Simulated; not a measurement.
# CH5GeInS (SMILES [CH3][In]1[S][GeH2]1): what the fields show

The calculation's input:

```
crystal:
  periodic: [false, false, false]
  atoms:
    - {symbol: C, position_ang: [-0.057003, 1.756418, -1.400469]}
    - {symbol: In, position_ang: [-0.177598, 0.098380, -0.074007]}
    - {symbol: S, position_ang: [1.770404, -1.113659, 0.867917]}
    - {symbol: Ge, position_ang: [-0.255195, -1.859208, 1.487513]}
    - {symbol: H, position_ang: [-0.521327, 1.491106, -2.350229]}
    - {symbol: H, position_ang: [-0.587595, 2.605402, -0.970031]}
    - {symbol: H, position_ang: [0.990625, 2.009676, -1.555935]}
    - {symbol: H, position_ang: [-0.593243, -3.282325, 1.008876]}
    - {symbol: H, position_ang: [-0.569057, -1.705809, 2.986365]}
basis:
  gaussian: {orbitals: def2-TZVPP}
hamiltonian: {xc: pbe0, dispersion: d4}
output: {orbitals: {seedname: orbitals}}
```

Run with:

```sh
dft run in.yaml --threads 4 --pin off --events-out ev --progress --plain --max-ram 10444MiB
```

Geometry: PBE0-D4/def2-TZVP; core potentials replace the inner electrons of In.

The calculation used an electronic-structure code, RKS PBE0-D4/def2-TZVPP.

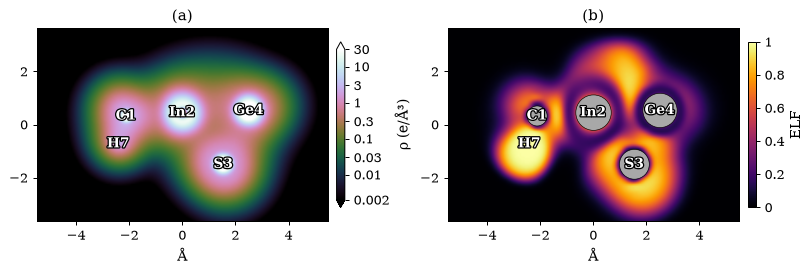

Figure 1. (a) electron density; (b) electron localisation function on the plane of atoms S3, In2 and Ge4. Grey discs cover the atomic cores in the ELF map.

What does the map show?

The section cuts through C, In, S, Ge and H sites. C–In (2.13 Å): the density is about 0.71 e/Å³ at the midpoint; the ELF peaks at about 0.85 in the valence shell of C, 0.7 Å from its nucleus, and drops to about 0.20 between the two atoms. Ge–S (2.25 Å): ρ at the midpoint is about 0.7 e/Å³; the ELF peaks at about 0.80 in the valence shell of S, 0.9 Å from its nucleus, and is about 0.75 at the midpoint. In–S (2.48 Å): ρ is about 0.47 e/Å³ halfway; the ELF peaks at about 0.80 in the valence shell of S, 0.9 Å from its nucleus, and drops to about 0.15 between the two atoms. In–Ge (2.51 Å): the density is about 0.47 e/Å³ at the midpoint; the ELF is about 0.50 at the midpoint. C–H (1.09 Å): ρ at the midpoint is about 2 e/Å³; the ELF climbs to about 1 towards the hydrogen, as it does in any bond to H (a covalent bond by its length). The ELF also peaks beside S3, away from the bonds: lone-pair regions.

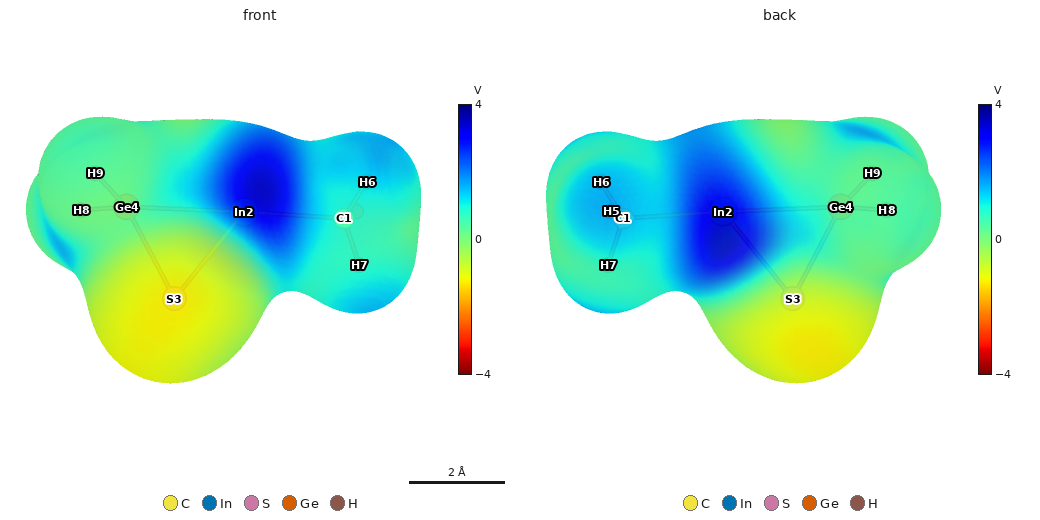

Figure 2. The molecular electrostatic potential painted on the density surface at 0.004 e/bohr³, seen from the front and from behind; red is negative and blue positive.

Which sites attract a positive test charge, and which a negative one?

A positive charge is drawn to the negative regions and a negative charge to the positive ones. The most negative region (about −1.2 V) lies over S3, the most positive (about +3.5 V) over In2.

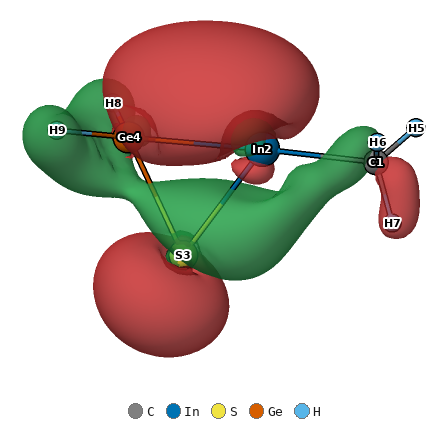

Figure 3. The HOMO at ±0.08 Å⁻³ᐟ² (green and red are the two phases), seen at a tilt.

What is the character of this orbital?

Its weight (Hirshfeld) is mainly on S3 (about 40 %), In2 (about 30 %) and Ge4 (about 25 %). Its energy is −6.10 eV.

Time and hardware: the PBE0-D4/def2-TZVPP single point behind this (9 atoms in its input) took 2.7 s of wall time on 4 threads of Intel Xeon Platinum 8488C. The host was shared, so the time is rough. The program was a development build.
